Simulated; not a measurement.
# States layer by layer in MoGe₂N₄ bilayer

The density of states of MoGe₂N₄ bilayer, projected onto the atoms of each layer (r²SCAN-D4, 18 × 18 k-points in the plane). Symbols along the top name the layers, the dashed line is the valence edge. The brightest or darkest 1 % of values share one colour.

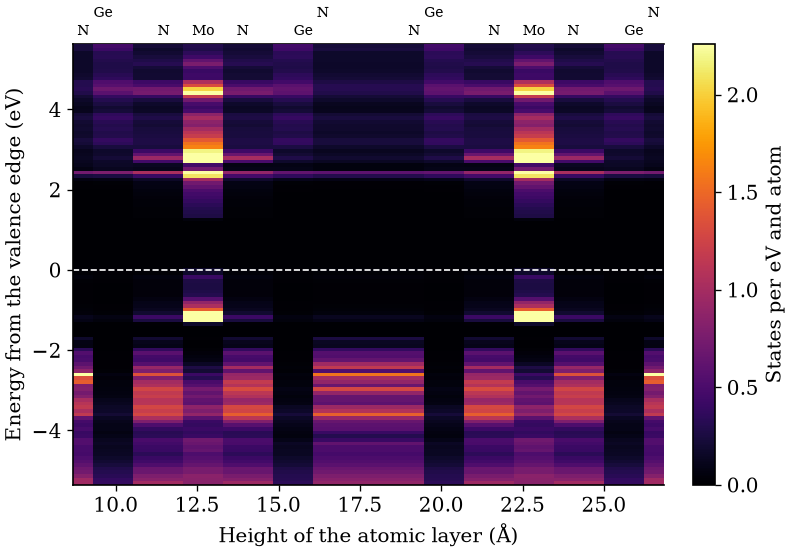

On this mesh of k-points the gap is 1.23 eV, and no layer has states in it. In the top 1 eV of the valence band the Mo layers at 12.7 and 22.8 Å have the most states per atom (0.50 per eV), in the lowest 1 eV of the conduction band the Mo layers at 12.7 and 22.8 Å (0.40). The sheet is a model: the run doesn't tell whether it can be made.

Values given without a source come from calculations.

Run time: 2.3 min on 4 threads of Arm Neoverse V1, shared host (SCF, bands and DOS, r2SCAN-D4, Ge2MoN4, 14 atoms, k-mesh 18×18×1, cutoff 500 eV).
